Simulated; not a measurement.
# Hf2CO2 MXene monolayer in a perpendicular field

Aim: how the Hf2CO2 MXene monolayer screens a field along its normal, and what the field does to its bands. A positive field points along +c.

Program: an electronic-structure code. Level of theory: plane-wave DFT, r2SCAN-D4, built-in PAW, in the first sound run; inputs show where later runs differ. Results are calculated unless marked as measured.

## Step 1: The starting structure

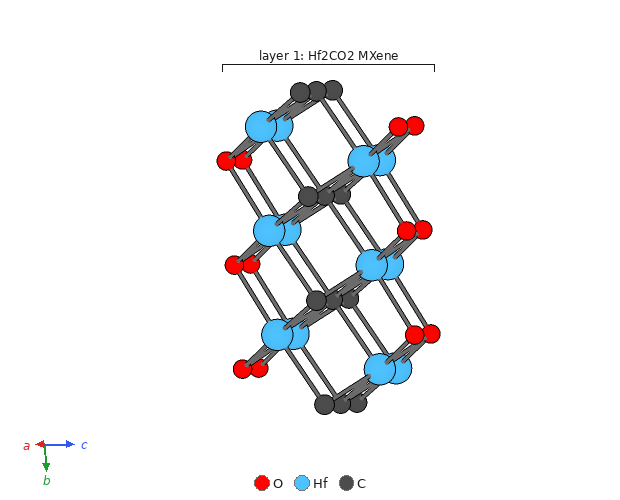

Start, viewed from the side, with the c axis across the page; oxygen red, hafnium blue, carbon dark grey. 2×3×1 cells are drawn. Some periodic images of atoms are drawn too.

The cell holds 5 atoms: 2 O, 2 Hf and 1 C. Cell: a = 3.289 Å, b = 3.289 Å, c = 40.953 Å, α = 90.0°, β = 90.0°, γ = 120.0°. Vacuum lies along c.

## Step 2: Relaxation

The starting cell is a guess, so the in-plane lattice and the atoms are relaxed first, with the slab cut off from its images along the normal.

input.yaml

```yaml
crystal:
  lattice:
    - [3.289, 0.0, 0.0]
    - [-1.6445, 2.848357553, 0.0]
    - [0.0, 0.0, 40.9529467957]
  atoms:
    - { symbol: O, position: [0.3333333333, 0.6666666667, 0.4395288107] }
    - { symbol: Hf, position: [0.6666666667, 0.3333333333, 0.4683111504] }
    - { symbol: C, position: [0.0, 0.0, 0.5] }
    - { symbol: Hf, position: [0.3333333333, 0.6666666667, 0.5316888496] }
    - { symbol: O, position: [0.6666666667, 0.3333333333, 0.5604711893] }
  periodic: [true, true, false]
kpoints:
  mp_grid: { grid: [12, 12, 1] }
hamiltonian:
  xc: r2scan
  dispersion: d4
scf:
  occupations: { method: fermi_dirac, width: 0.05 }
  convergence: { dr2_threshold: 1.0e-09 }
relax:
  f_tol: 0.004
  max_steps: 90
  cell: {}
output:
  write_potential: true
  write_density: true
  volumetric_format: npy
```

Launch:

```console
$ dft run input.yaml --threads 4 --pin off --max-ram 6144MiB --backend cpu --events-out ev --progress --plain --runs-dir out
```

Numbers of over 12 decimals in the logs are rounded to 6 here.

The log of the run:

```text
Warning: relax.cell: scf.convergence.dr2_threshold = 1e-9 eV is looser than the 2.23622978781e-10 eV advised for a relaxation that steers and ends on the stress (1e-10 eV for each atom of the cell: 5, times the square of relax.cell.stress_2d_tol = 0.05 N/m over 15.0 Å (the atoms' height at the walk's start and 5 Å past either face), 3.344e-2 GPa, over a crystal's default 0.05). What an SCF threshold leaves in a stress goes as its square root, and in the free energy as the threshold itself, and one threshold admits the most on a small cell: [figures from the program's tests cut] Set scf.convergence.dr2_threshold to 2.23622978781e-10 eV or tighter. [rest of the remark cut]
Engine: dft, x86_64-unknown-linux-gnu
Pseudopotentials: kind: paw
Pseudopotential: O, paw, valence charge 6, recommended cutoff 500 eV (meta_gga), O.paw
Pseudopotential: Hf, paw, valence charge 26, recommended cutoff 500 eV (meta_gga), Hf.paw
Pseudopotential: C, paw, valence charge 4, recommended cutoff 500 eV (meta_gga), C.paw
Functional definition: r2SCAN
  parameter k0 = 0.174
  parameter k1 = 0.065
  parameter a1 = 4.9479
  exchange = r2scan_x(k0 = k0, k1 = k1, a1 = a1)
  correlation = r2scan_c
Crystal: 5 atoms, lattice volume = 383.657 Å³
Basis set: ecut = 500 eV, 9563 PW (Γ), exchange–correlation on 96×96×1200 points (64 copies of the dense FFT grid, shifted against one another)
Bands: 41, of which v1, the nominal top of the filled ones, is band 34 counted from 1 (33 counted from 0)
Symmetry: 12 space group operations
Space group: P-3m1 (ITA 164), of the structure as read, at distance tolerance 7.3e-5 Å
k-points: 19 of 144
Non-local potential: O, projectors of the file, l = 0: 2, l = 1: 2, l = 2: 1
Non-local potential: Hf, projectors of the file, l = 0: 3, l = 1: 2, l = 2: 2, l = 3: 3
Non-local potential: C, projectors of the file, l = 0: 2, l = 1: 2, l = 2: 1
PAW form: soft (Blöchl's): semilocal exchange-correlation on the pseudo side does not see the compensation charge
PAW frozen core: O, regenerated for the run's functional (the file was generated under x = pbe(κ = 0.804, μ = 0.219515), c = pbe(β = 0.066725))
PAW frozen core: Hf, regenerated for the run's functional (the file was generated under x = pbe(κ = 0.804, μ = 0.219515), c = pbe(β = 0.066725))
PAW frozen core: C, regenerated for the run's functional (the file was generated under x = pbe(κ = 0.804, μ = 0.219515), c = pbe(β = 0.066725))
PAW one-centre angular grid: O, 302 points (default); XC on 160 Gauss nodes
PAW one-centre angular grid: Hf, 974 points (default); XC on 160 Gauss nodes
PAW one-centre angular grid: C, 302 points (default); XC on 239 of its mesh's 2573 points in the sphere
Initial density: superposition of atomic densities (neutral atoms: chi_scale 0, normalization atom), corrected by the library's trained network
Initial wavefunctions: pseudopotential atomic-orbital guess
Functional: x = r2scan, c = r2scan; τ floored in thin density (d = 2e-4 eV/Å³)
SCF iter   1: F=—  HF=-32861.257108 eV  |F-HF|=—  |Δ(HF+E_count)|=         —  Δρ=5.43e-3  dr2=1.34e-1  dr2_τ=3.27e-1  ethr=1.77e-3  ⟨swp⟩=12.6  Hψ=4790  notcnv=0  defer=13
preconditioner: auto → Resta (q_TF=auto, 2.045 Å⁻¹)  ε∞=1.7  [insulator: Δε(μ)=1.106 eV  Ē_g=18.224 eV  σ=0.050 eV  W_gap=1.00  n_scr=26 (ndim 8)  ℏωp=15.2 eV  f_vac=0.814  D(μ)=0.00/eV (n_scr^D=0)  ε∞_Penn≈1.7  vacuum switching on, ρ_ref=2.4e-2 e/Å³]
SCF iter   2: F=—  HF=-32861.304583 eV  |F-HF|=—  |Δ(HF+E_count)|=   4.75e-2  Δρ=3.76e-3  dr2=4.78e-2  dr2_τ=9.00e-3  ethr=1.97e-4  ⟨swp⟩=4.1  Hψ=2207  notcnv=0  defer=30
SCF iter   3: F=—  HF=-32861.303227 eV  |F-HF|=—  |Δ(HF+E_count)|=   1.36e-3  Δρ=1.86e-3  dr2=1.89e-2  dr2_τ=1.29e-3  ethr=7.03e-5  ⟨swp⟩=3.2  Hψ=1650  notcnv=0  defer=30
SCF iter   4: F=—  HF=-32861.302107 eV  |F-HF|=—  |Δ(HF+E_count)|=   1.12e-3  Δρ=8.35e-4  dr2=1.56e-3  dr2_τ=2.39e-4  ethr=2.78e-5  ⟨swp⟩=3.4  Hψ=1613  notcnv=0  defer=30
SCF iter   5: F=—  HF=-32861.302835 eV  |F-HF|=—  |Δ(HF+E_count)|=   7.28e-4  Δρ=3.11e-4  dr2=3.18e-4  dr2_τ=2.49e-5  ethr=2.30e-6  ⟨swp⟩=3.4  Hψ=1890  notcnv=0  defer=30
SCF iter   6: F=—  HF=-32861.302959 eV  |F-HF|=—  |Δ(HF+E_count)|=   1.24e-4  Δρ=8.47e-5  dr2=2.14e-5  dr2_τ=3.12e-6  ethr=4.67e-7  ⟨swp⟩=2.6  Hψ=1391  notcnv=0  defer=30
SCF iter   7: F=—  HF=-32861.302960 eV  |F-HF|=—  |Δ(HF+E_count)|=   1.02e-6  Δρ=2.72e-5  dr2=3.00e-6  dr2_τ=2.87e-7  ethr=3.15e-8  ⟨swp⟩=3.8  Hψ=1871  notcnv=0  defer=30
SCF iter   8: F=—  HF=-32861.302938 eV  |F-HF|=—  |Δ(HF+E_count)|=   2.13e-5  Δρ=8.67e-6  dr2=2.06e-7  dr2_τ=4.73e-8  ethr=4.41e-9  ⟨swp⟩=3.2  Hψ=1828  notcnv=0  defer=30
SCF iter   9: F=—  HF=-32861.302938 eV  |F-HF|=—  |Δ(HF+E_count)|=   9.57e-8  Δρ=3.59e-6  dr2=3.82e-8  dr2_τ=3.13e-9  ethr=3.03e-10  ⟨swp⟩=3.2  Hψ=1845  notcnv=0  defer=30
SCF iter  10: F=-32861.302938 eV  HF=-32861.302938 eV  |F-HF|=1.23e-9  |Δ(HF+E_count)|=   4.66e-9  Δρ=4.80e-7  dr2=7.79e-10  dr2_τ=9.47e-11  ethr=1.47e-12  ⟨swp⟩=12.6  Hψ=9117  notcnv=0
SCF 1 converged in 10 iterations: F = -32861.302938 eV  dr2 = 7.79e-10
  greatest PAW one-centre occupation: 0.998 electrons in one spin orbital (limit 2), on the Hf atom at site 3 (counted from 0), in its partial waves of l = 3
relax step   1: F+E_penalty+E_count = -32861.30293837 eV  Δ(F+E_penalty+E_count) = +0.000e0 eV  max|allowed force component| = 4.998e0 eV/Å  Δτ_max = 0.0000 Å  P = -9.386 N/m  Ω = 383.657 Å³  fix = [c, alpha, beta]  reactions: c -0.000 N/m  (10 SCF iters, accepted)
Crystal: 5 atoms, lattice volume = 379.662 Å³
Basis set: ecut = 500 eV, 9515 PW (Γ), exchange–correlation on 96×96×1200 points (64 copies of the dense FFT grid, shifted against one another)
Initial density: handed on by an earlier stage of this run
Initial wavefunctions: those handed on with the density
iter 1 solved again at ethr=2.56e-3 eV; its pass at ethr=3.10e-3 eV (dr2=1.74e0 eV) is discarded
SCF iter   1: F=—  HF=-32861.359988 eV  |F-HF|=—  |Δ(HF+E_count)|=         —  Δρ=1.43e-2  dr2=1.74e0  dr2_τ=8.76e0  ethr=2.56e-3  ⟨swp⟩=1.7  Hψ=5660  notcnv=0
preconditioner: auto → Resta (q_TF=auto, 2.048 Å⁻¹)  ε∞=1.7  [insulator: Δε(μ)=1.312 eV  Ē_g=18.439 eV  σ=0.050 eV  W_gap=1.00  n_scr=26 (ndim 8)  ℏωp=15.2 eV  f_vac=0.812  D(μ)=0.00/eV (n_scr^D=0)  ε∞_Penn≈1.7  vacuum switching on, ρ_ref=2.5e-2 e/Å³]
SCF iter   2: F=—  HF=-32862.036758 eV  |F-HF|=—  |Δ(HF+E_count)|=   6.77e-1  Δρ=7.84e-3  dr2=2.30e-1  dr2_τ=2.37e-2  ethr=2.56e-3  ⟨swp⟩=5.1  Hψ=2185  notcnv=0  defer=5
[...]
SCF iter   8: F=—  HF=-32862.372017 eV  |F-HF|=—  |Δ(HF+E_count)|=   3.24e-5  Δρ=1.32e-5  dr2=5.62e-7  dr2_τ=1.40e-7  ethr=4.96e-9  ⟨swp⟩=3.9  Hψ=1868  notcnv=0  defer=19
SCF iter   9: F=—  HF=-32862.372017 eV  |F-HF|=—  |Δ(HF+E_count)|=   2.07e-7  Δρ=4.37e-6  dr2=3.11e-8  dr2_τ=7.51e-9  ethr=8.26e-10  ⟨swp⟩=2.8  Hψ=1435  notcnv=0  defer=19
SCF iter  10: F=—  HF=-32862.372017 eV  |F-HF|=—  |Δ(HF+E_count)|=   1.13e-7  Δρ=7.76e-7  dr2=1.52e-9  dr2_τ=3.24e-10  ethr=4.58e-11  ⟨swp⟩=3.5  Hψ=1897  notcnv=0  defer=19
SCF iter  11: F=-32862.372017 eV  HF=-32862.372017 eV  |F-HF|=2.91e-11  |Δ(HF+E_count)|=   3.00e-9  Δρ=9.66e-8  dr2=2.10e-11  dr2_τ=8.54e-12  ethr=1.47e-12  ⟨swp⟩=12.6  Hψ=6971  notcnv=0
SCF 3 converged in 11 iterations: F = -32862.372017 eV  dr2 = 2.10e-11
relax step   3: F+E_penalty+E_count = -32862.37201698 eV  Δ(F+E_penalty+E_count) = -3.377e-1 eV  max|allowed force component| = 3.005e-1 eV/Å  Δτ_max = 0.1483 Å  P = -4.968 N/m  Ω = 388.993 Å³  energy of the carried Pulay correction = -2.546e-4 eV  fix = [c, alpha, beta]  reactions: c -0.000 N/m  (11 SCF iters, accepted)
[...]
relax step   4: F+E_penalty+E_count = -32862.41081253 eV  Δ(F+E_penalty+E_count) = -3.880e-2 eV  max|allowed force component| = 7.482e-1 eV/Å  Δτ_max = 0.1415 Å  P = -0.548 N/m  Ω = 372.681 Å³  energy of the carried Pulay correction = +5.350e-4 eV  fix = [c, alpha, beta]  reactions: c -0.000 N/m  (11 SCF iters, accepted)
[...]
relax step   5: F+E_penalty+E_count = -32862.45339581 eV  Δ(F+E_penalty+E_count) = -4.258e-2 eV  max|allowed force component| = 7.871e-2 eV/Å  Δτ_max = 0.0600 Å  P = -0.195 N/m  Ω = 375.848 Å³  energy of the carried Pulay correction = +3.791e-4 eV  fix = [c, alpha, beta]  reactions: c -0.000 N/m  (10 SCF iters, accepted)
[...]
relax step   6: F+E_penalty+E_count = -32862.45383798 eV  Δ(F+E_penalty+E_count) = -4.422e-4 eV  max|allowed force component| = 1.288e-2 eV/Å  Δτ_max = 0.0072 Å  P = -0.005 N/m  Ω = 376.006 Å³  energy of the carried Pulay correction = +3.713e-4 eV  fix = [c, alpha, beta]  reactions: c -0.000 N/m  (8 SCF iters, accepted)
[...]
relax step   7: F+E_penalty+E_count = -32862.45384741 eV  Δ(F+E_penalty+E_count) = -9.431e-6 eV  max|allowed force component| = 8.888e-4 eV/Å  Δτ_max = 0.0005 Å  P = -0.004 N/m  Ω = 375.960 Å³  energy of the carried Pulay correction = +3.736e-4 eV  fix = [c, alpha, beta]  reactions: c -0.000 N/m  (6 SCF iters, accepted)
Initial wavefunctions: pseudopotential atomic-orbital guess (no wavefunctions were taken with the density)
iter 1 solved again at ethr=1.37e-7 eV; its pass at ethr=3.10e-3 eV (dr2=9.32e-5 eV) is discarded
SCF iter   1: F=—  HF=-32862.453441 eV  |F-HF|=—  |Δ(HF+E_count)|=         —  Δρ=2.02e-5  dr2=1.47e-7  dr2_τ=6.28e-7  ethr=1.37e-7  ⟨swp⟩=6.8  Hψ=8832  notcnv=0
preconditioner: auto → Resta (q_TF=auto, 2.052 Å⁻¹)  ε∞=1.7  [insulator: Δε(μ)=1.271 eV  Ē_g=18.353 eV  σ=0.050 eV  W_gap=1.00  n_scr=26 (ndim 8)  ℏωp=15.3 eV  f_vac=0.820  D(μ)=0.00/eV (n_scr^D=0)  ε∞_Penn≈1.7  vacuum switching on, ρ_ref=2.4e-2 e/Å³]
SCF iter   2: F=—  HF=-32862.453412 eV  |F-HF|=—  |Δ(HF+E_count)|=   2.86e-5  Δρ=1.03e-5  dr2=4.55e-8  dr2_τ=4.72e-8  ethr=2.16e-10  ⟨swp⟩=4.9  Hψ=2621  notcnv=0
SCF iter   3: F=—  HF=-32862.453412 eV  |F-HF|=—  |Δ(HF+E_count)|=   1.02e-7  Δρ=3.21e-6  dr2=3.33e-8  dr2_τ=5.76e-9  ethr=6.69e-11  ⟨swp⟩=3.2  Hψ=1586  notcnv=0
SCF iter   4: F=-32862.453412 eV  HF=-32862.453412 eV  |F-HF|=0.00e0  |Δ(HF+E_count)|=   3.57e-9  Δρ=7.54e-7  dr2=9.60e-10  dr2_τ=5.38e-10  ethr=1.47e-12  ⟨swp⟩=18.4  Hψ=9008  notcnv=0
SCF 8 converged in 4 iterations: F = -32862.453412 eV  dr2 = 9.60e-10
relax step   8: F+E_penalty+E_count = -32862.45341225 eV  Δ(F+E_penalty+E_count) = +4.352e-4 eV  max|allowed force component| = 7.750e-4 eV/Å  Δτ_max = 0.0000 Å  P = +0.004 N/m  Ω = 375.960 Å³  fix = [c, alpha, beta]  reactions: c +0.000 N/m  stress off target by 4.22e-3 N/m on what of the cell is left free  SCF on the basis re-selected at this cell (its energy is not comparable with the rows above)  (4 SCF iters)
basis re-selected at this cell: Δ(F+E_penalty+E_count) = +4.352e-4 eV, ΔP = +0.008 N/m vs the last step (what re-selecting the basis moved, of the pressure what is left beyond the Pulay correction that the steps carried, after the strain that the cell walked since its last selection, with what the two solves' SCF thresholds leave and, on support functions, any second-order correction that the steps lacked; it is no m [...]
WARN: The output density's exchange-correlation potential varies sharply where the density is thin. Do not read a vacuum level from v_tot or v_xc, or from such a field of the output density. On a cell that repeats whose density bears no net charge and no dipole along the vacuum's axis use v_es (v_loc + v_h of the components); under efield.dipole_correction with no amplitude use v_es + v_field, which holds any externa [...]
SCF converged after 4 iterations
Free energy (F): -32862.453412 eV
Harris-Foulkes:  -32862.453412 eV  (|F-HF|=0.00e0)
Internal energy: -32862.453412 eV  (E = F + TS)
E sigma→0 (E₀):  -32862.453412 eV
Entropy (-TS):   -0.000000 eV (-0.000 meV/atom)
Fermi energy:    -4.810447 eV
--- Per-component energies (eV) ---
  E_band       = -1503.252852
  E_kinetic    = 1286.425649
  E_local      = -393622.713974  (includes V_loc(G=0)·N_el)
  E_nonlocal   = -2373.825094
  E_hartree    = 195631.288016
  E_xc         = -762.203525
  E_vxc        = -864.910769  (∫ρ·V_xc dr)
  E_paw        = -14324.729510  (= ΣΔE_a)
  E_vpaw       = 2763.268981  (= ΣTr[D̂ρ^β])
  E_aug_tail   = 0.002047  (compensation charges beyond the density's cutoff)
  E_vtau       = 45.922741  (kinetic-family band-sum trace: ∫τ·v_τ [+ j·A + Jᵃ·Aᵃ] dr)
  E_ewald      = 181303.002032
  E_disp       = -0.253441  (pairwise vdW)
  E_core_change = 0.554388  (= ΣΔE_core)
  E_smearing   = -0.000000  (= −TS)
  E_closure    = 0.000000  (closes the sum)
  Σ components = -32862.453412   (vs F -32862.453412, Δ=0.00e0)
--- Forces (eV/Å), atoms counted from 1 ---
  atom   1  O     -0.00000000     0.00000000     0.00010174
  atom   2  Hf     0.00000000     0.00000000    -0.00077496
  atom   3  C      0.00000000     0.00000000     0.00000000
  atom   4  Hf     0.00000000    -0.00000000     0.00077496
  atom   5  O      0.00000000    -0.00000000    -0.00010174
  max |Σ_I F_I| component: 8.13e-20 eV/Å
--- 2D stress c σ (N/m, compression-positive) ---
        0.004218      -0.000000      -0.000000
        0.000000       0.004218       0.000000
       -0.000000       0.000000       0.000000
  P = ½ c Tr σ = 0.0042 N/m
--- Band table (eV; the first three rows and the last of 19) ---
  k-point 0: bands = [... 30 lower, -9.9916, -6.8817, -5.4252, -5.4252, -2.8564, -2.8564, -2.5152, -1.1400, ... 3 higher]
  k-point 1: bands = [... 30 lower, -9.8680, -6.7304, -6.0193, -5.6807, -2.9225, -2.5278, -2.3636, -1.0904, ... 3 higher]
  k-point 2: bands = [... 30 lower, -9.6321, -7.1467, -6.5266, -6.1455, -3.3105, -1.9225, -1.9079, -0.9857, ... 3 higher]
  k-point 18: bands = [... 30 lower, -9.5981, -8.0292, -8.0135, -8.0135, -2.5332, -1.4958, -1.4958, -0.5535, ... 3 higher]
  the weakly bound empty levels are not read free of the cell's end (no_gap_told)
--- Relaxed structure (7 steps of the walk, 7 accepted, 1 SCFs on fresh bases) ---
  F+E_penalty+E_count = -32862.45341225 eV   max|allowed force component| = 7.750e-4 eV/Å   (the final SCF, on the basis selected at the relaxed cell)
  cell:  # Å, volume = 375.9603 Å³
    - [3.255840, 0.0, 0]
    - [-1.627920, 2.819640, 0]
    - [0, 0, 40.9529467957]
  atoms:
    - { symbol: O, position: [0.333333, 0.666667, 0.443921] }
    - { symbol: Hf, position: [0.666667, 0.333333, 0.466406] }
    - { symbol: C, position: [0, 0, 0.5] }
    - { symbol: Hf, position: [0.333333, 0.666667, 0.533594] }
    - { symbol: O, position: [0.666667, 0.333333, 0.556079] }
```

Run time: 65 s. Hardware: 4 threads of Intel Xeon Platinum 8488C (Sapphire Rapids), shared host; peak memory 1.6 GiB.

Relaxation path:

```csv
step,energy less that of the first step (eV),largest force component (eV/Å),volume (Å³)
1,0.0000,4.9975,383.66
2,-0.7314,3.5593,379.66
3,-1.0691,0.3005,388.99
4,-1.1079,0.7482,372.68
5,-1.1505,0.0787,375.85
6,-1.1509,0.0129,376.01
7,-1.1509,0.0009,375.96
8*,-1.1505,0.0008,375.96
```

Relaxation steps marked * repeat the geometry before them on a plane-wave basis chosen anew for their cell, so energy and pressure can jump there.

Forces are held to the 12 operations that the run works with; a distortion that breaks them can't arise in this run.

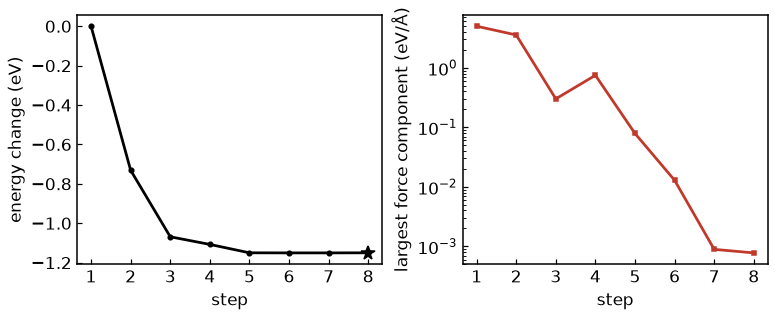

Energy and largest force along the relaxation. Stars mark steps on a basis chosen anew.

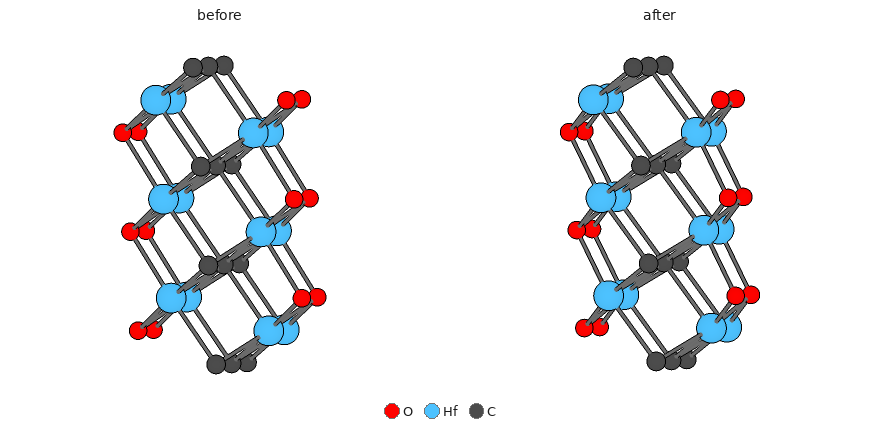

Before and after, at one scale.

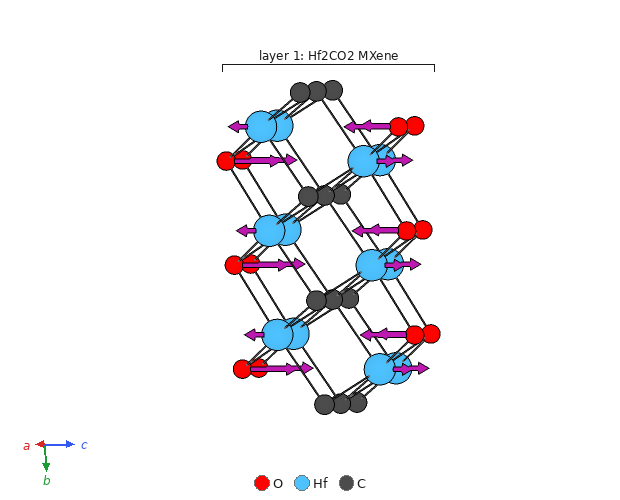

Displacements in the relaxation, exaggerated, measured against the changing cell; the longest in the cell stands for 0.18 Å. 2×3×1 cells are drawn. Some periodic images of atoms are drawn too.

| cell as run | before | after | change |
| --- | --- | --- | --- |
| a (Å) | 3.289 | 3.256 | -1.0 % |
| b (Å) | 3.289 | 3.256 | -1.0 % |

The atoms that moved most (Å, along periodic axes as changes of fractional coordinates times the final cell, across vacuum about the mean position):

```
atom     dx     dy      dz  length
  O5  0.000  0.000  -0.180   0.180
  O1  0.000  0.000   0.180   0.180
 Hf4  0.000  0.000   0.078   0.078
 Hf2  0.000  0.000  -0.078   0.078
```

Final coordinates:

```xyz
5
Lattice="3.2558 0.0000 0.0000 -1.6279 2.8196 0.0000 0.0000 0.0000 40.9529" Properties=species:S:1:pos:R:3
O     0.0000    1.8798   18.1799
Hf    1.6279    0.9399   19.1007
C     0.0000    0.0000   20.4765
Hf    0.0000    1.8798   21.8523
O     1.6279    0.9399   22.7731
```

The lattice constant a goes from 3.289 to 3.256 Å.

(Part 1 of 4 ends here.)

[Logs are printed without paths, hosts, clocks, repeated set-up lines and the standing remarks that a program may print on its own settings, such as how far it seeks lower states.]

[Hosts, paths, dates, database ids (printed as entryN), source tags and the programs' standing remarks are cut or masked in the printed files.]

[Maps of the electrostatic potential energy from the program leave out the sawtooth potential of an applied field or a dipole correction, so their vacuum need not be flat; planar profiles and work functions include it.]
